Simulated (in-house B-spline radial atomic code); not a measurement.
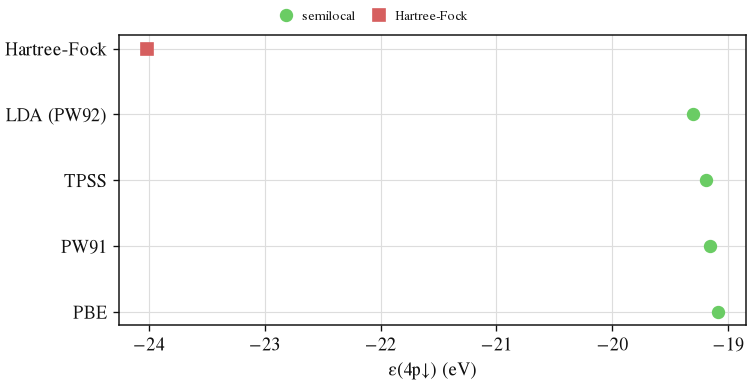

The Kr⁺ ion; electrons: [Ar] 3d10 4s2 4p5 (high spin). All runs are non-relativistic, spin-polarised and spherical, computed with an in-house B-spline radial code. Hartree-Fock is the average over the configuration. The plot shows the eigenvalue (eV) of the 4p down orbital by 5 methods.

How much do the methods differ, and in which order?

The deepest is Hartree-Fock (−24.0) and the shallowest PBE (−19.1), a spread of 4.93 eV. In order (eV): Hartree-Fock (−24.0), LDA (PW92) (−19.3), TPSS (−19.2), PW91 (−19.2), PBE (−19.1). On the whole, exact exchange removes self-interaction and deepens occupied levels.

Timing: 5 timed runs behind this took 0.15 to 0.29 s of wall time each (median 0.17 s), on one thread (processor not recorded).
